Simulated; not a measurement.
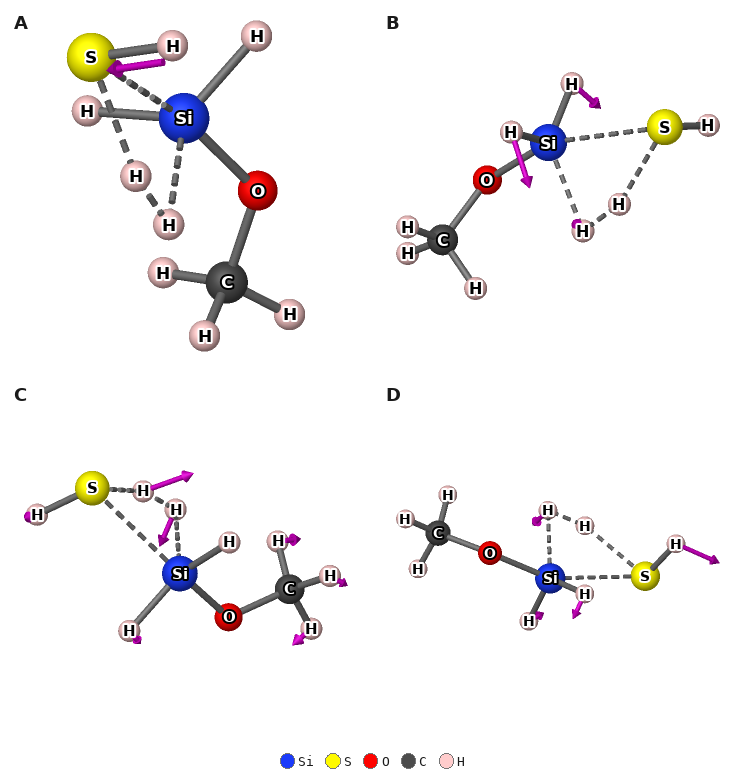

4 normal modes of one molecule or complex, as arrows. Broken sticks mark bonds that form or break. Harmonic vibrations computed with RKS PBE0-D4/def2-TZVP at a stationary point of the same level. It is a saddle point of order 1.

### Match the panels to the wavenumbers 547 cm⁻¹, 805 cm⁻¹, 1155 cm⁻¹, 2709 cm⁻¹.

A: 2709 cm⁻¹
B: 805 cm⁻¹
C: 1155 cm⁻¹
D: 547 cm⁻¹

Time and hardware: a run of the PBE0-D4/def2-TZVP vibrational analysis behind this (12 atoms in its input) took 2.5 min (wall time) on 4 threads of Arm Neoverse V1. The host was shared with other jobs. The program was a development build.
